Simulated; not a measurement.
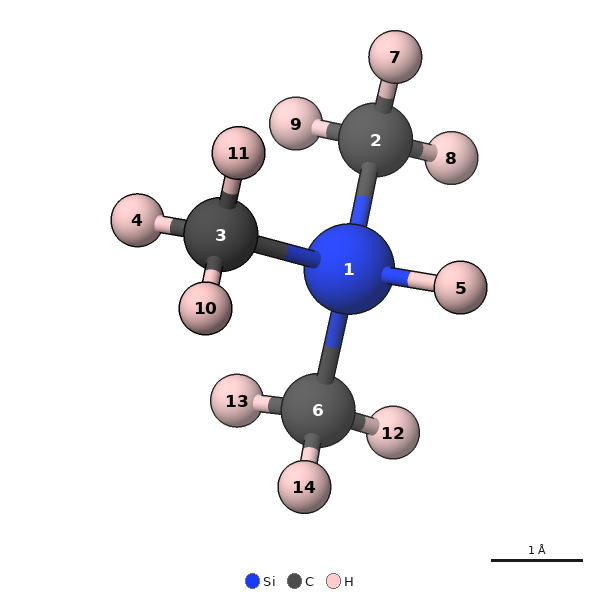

The atoms are numbered. Computed geometry: PBE0-D4/def2-TZVP optimisation.

Which atoms are bonded, and how long are the bonds?

```csv
bond,length (Å)
Si1–C2,1.874
Si1–C3,1.874
Si1–H5,1.494
Si1–C6,1.874
C2–H7,1.093
C2–H8,1.093
C2–H9,1.094
C3–H4,1.094
C3–H10,1.093
C3–H11,1.093
C6–H12,1.093
C6–H13,1.094
C6–H14,1.093
```

Run time: the PBE0-D4/def2-TZVP run behind this (14 atoms in its input) took 44 s on 4 threads of Arm Neoverse V1. The host was shared, and the program was a development build.
